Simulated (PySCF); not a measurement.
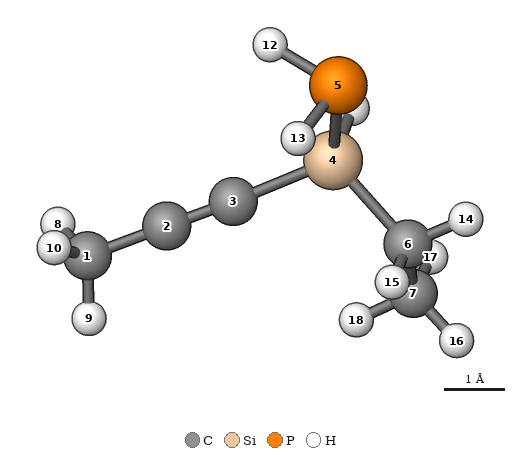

Figure 1. The structure as given in the input (ball-and-stick view, seen at a tilt; atoms are numbered from 1 in the order of the input). Bond lengths as drawn: C–C 1.21 to 1.52 Å, C–H 1.09 Å, C–Si 1.85 to 1.91 Å, H–P 1.38 Å, H–Si 1.47 Å and P–Si 2.26 Å.

Excited-state calculation, with input and output: C$_{5}$H$_{11}$PSi

System: C$_{5}$H$_{11}$PSi.
Method: TDA BHandHLYP/def2-SVPD, vertical, gas phase, core orbitals frozen in the response (PySCF 2.14.0).

The geometry comes from this level: GFN2-xTB. It belongs to a series of runs on one base structure; here: BHandHLYP/def2-SVPD; 12 states, TDA.

Input:
```
{"job": {"kind": "uv", "xc": "BHandHLYP", "basis": "def2-SVPD", "nstates": 12, "ntriplets": 5, "tda": true}, "charge": 0, "multiplicity": 1}
C      3.372455    -0.283855    -0.879794
C      2.068165     0.001200    -0.328286
C      0.977623     0.220957     0.139456
Si    -0.677201     0.671473     0.833874
P     -1.126074     2.865426     0.567142
C     -2.041320    -0.342831    -0.033027
C     -1.881736    -1.838839     0.198617
H      4.090137    -0.434969    -0.073688
H      3.331594    -1.184803    -1.491403
H      3.705351     0.549139    -1.498825
H     -0.653373     0.408230     2.283692
H      0.115176     3.268235     1.019948
H     -0.722160     2.919769    -0.753635
H     -3.018115    -0.021257     0.334809
H     -2.033964    -0.143967    -1.106917
H     -2.673132    -2.398199    -0.298232
H     -1.917788    -2.067484     1.261222
H     -0.924398    -2.181906    -0.186609
```

The first line tells a small driver script what to run in PySCF; the rest is the geometry in Å.

Run as:
```bash
OMP_NUM_THREADS=1 python <driver script> task.json out
```

What the program printed:
```
coarse grid: 15504 points
cycle   1  E = -827.3804584716  dE =  5.953e-01  |g| = 3.768e-01  |ddm| = 7.856e+00
cycle   2  E = -827.4032558852  dE = -2.280e-02  |g| = 2.881e-01  |ddm| = 1.967e+00
cycle   3  E = -827.4235999343  dE = -2.034e-02  |g| = 9.538e-02  |ddm| = 6.232e-01
cycle   4  E = -827.4254142905  dE = -1.814e-03  |g| = 4.911e-02  |ddm| = 2.114e-01
cycle   5  E = -827.4260528703  dE = -6.386e-04  |g| = 5.572e-03  |ddm| = 1.056e-01
cycle   6  E = -827.4260619436  dE = -9.073e-06  |g| = 1.436e-03  |ddm| = 1.728e-02
final grid: 138984 points
cycle   7  E = -827.5011475862  dE = -1.723e-05  |g| = 3.014e-03  |ddm| = 9.582e-02
cycle   8  E = -827.5011480775  dE = -4.913e-07  |g| = 2.742e-03  |ddm| = 1.078e-02
cycle   9  E = -827.5011500585  dE = -1.981e-06  |g| = 2.506e-04  |ddm| = 3.720e-03
cycle  10  E = -827.5011500669  dE = -8.409e-09  |g| = 1.997e-04  |ddm| = 7.866e-04
cycle  11  E = -827.5011500769  dE = -1.006e-08  |g| = 4.082e-05  |ddm| = 3.906e-04
cycle  12  E = -827.5011500774  dE = -5.034e-10  |g| = 7.199e-06  |ddm| = 7.645e-05
```

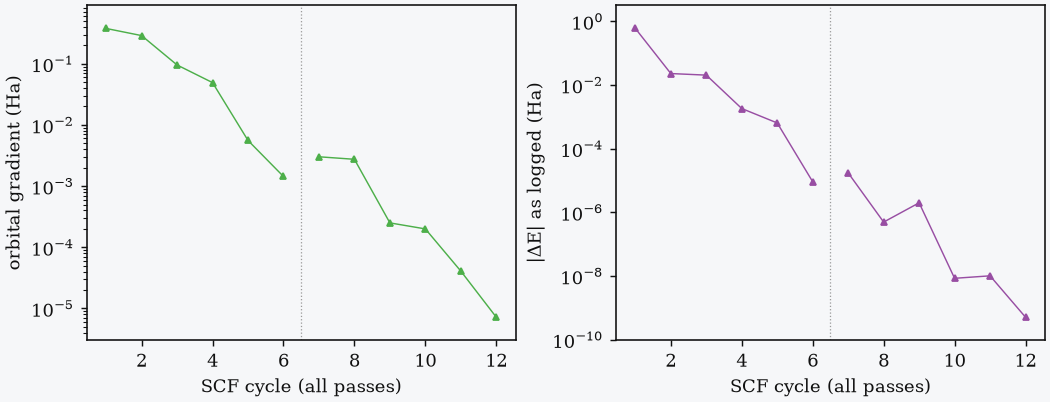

Figure 2. Convergence of the self-consistent field: orbital gradient and size of the energy change against the SCF cycle. The dotted line marks the change from a coarse to the final integration grid. The first 6 cycles use a coarse grid, the final grid takes over at cycle 7, and the field converges after 12 cycles in all.

```
converged SCF energy = -827.5011500774

Static polarisability (au): isotropic 113.024, principal 88.152 113.885 137.033

Singlet excitations
state   eV       nm        f      main configurations
  1   6.0101    206.3   0.00088   H-1->L+1 0.17, H->L+2 0.14, H-1->L 0.10
  2   6.2000    200.0   0.01872   H-1->L 0.17, H->L+2 0.17, H-1->L+1 0.14
  3   6.2014    199.9   0.03573   H-1->L+2 0.18, H->L 0.15, H-1->L+1 0.14
  4   6.6847    185.5   0.01142   H->L+4 0.61, H->L+3 0.12, H->L 0.09
  5   6.7972    182.4   0.03762   H->L+1 0.35, H->L 0.29, H->L+3 0.15
  6   7.1932    172.4   0.36565   H->L 0.22, H-2->L+1 0.19, H->L+2 0.11
  7   7.3252    169.3   0.11139   H->L+2 0.28, H-2->L 0.24, H->L+1 0.13
  8   7.3477    168.7   0.01988   H-1->L 0.42, H-1->L+1 0.29, H-1->L+2 0.15
  9   7.5968    163.2   0.03093   H->L+3 0.28, H-2->L+2 0.19
 10   7.8516    157.9   0.04513   H->L+6 0.47, H->L+8 0.18
 11   7.9245    156.5   0.06536   H-3->L 0.28, H->L+5 0.14, H-1->L+2 0.11
 12   8.1541    152.1   0.01540   H-2->L 0.20, H-2->L+1 0.11, H->L+7 0.09

Triplet excitations (Tamm-Dancoff, eV): 4.9112 5.3722 5.4214 5.8024 5.8485
```

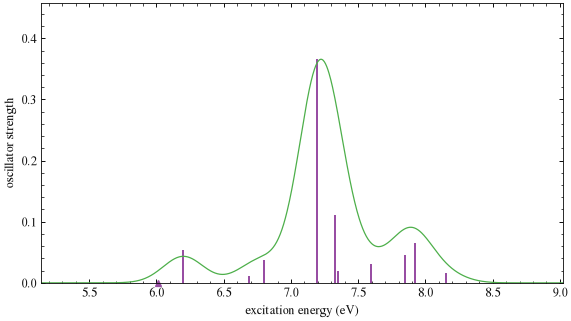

Figure 3. Computed excitations as sticks (degenerate states added up, dark ones marked on the axis), with a Gaussian envelope of 0.35 eV full width at half maximum, scaled to the tallest. Of the 12 states the lowest lies at 6.01 eV (f = 0.001); the strongest line is at 7.19 eV, or 172 nm (f = 0.366).

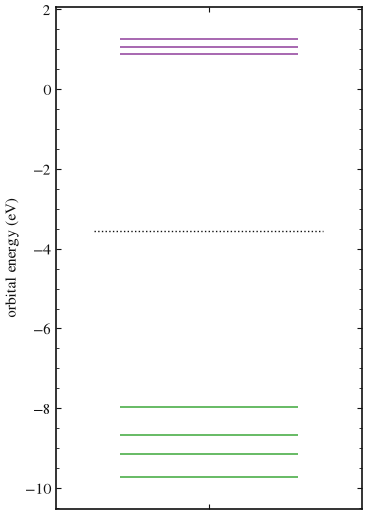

Figure 4. Orbital energies near the frontier; the dotted line parts filled from empty levels, and levels within 0.02 eV of each other stand side by side. Highest filled −7.97 eV, lowest empty 0.87 eV, 8.84 eV apart.

Results in brief:

```csv
quantity,value
outcome,converged
total energy,−827.501150 hartree
HOMO,−7.97 eV
LUMO,0.87 eV
dipole moment,2.02 D
mean polarisability,113.02 a.u.
lowest singlet excitation,6.01 eV
hardware,"1 CPU thread, shared host"
wall time,35 s
peak memory,0.95 GiB
```

Remarks:

Settings chosen away from the usual ones: BHandHLYP/def2-SVPD; 12 states, TDA.

Hardware used: one thread of Intel Xeon Platinum 8488C. The machine was shared with other jobs.
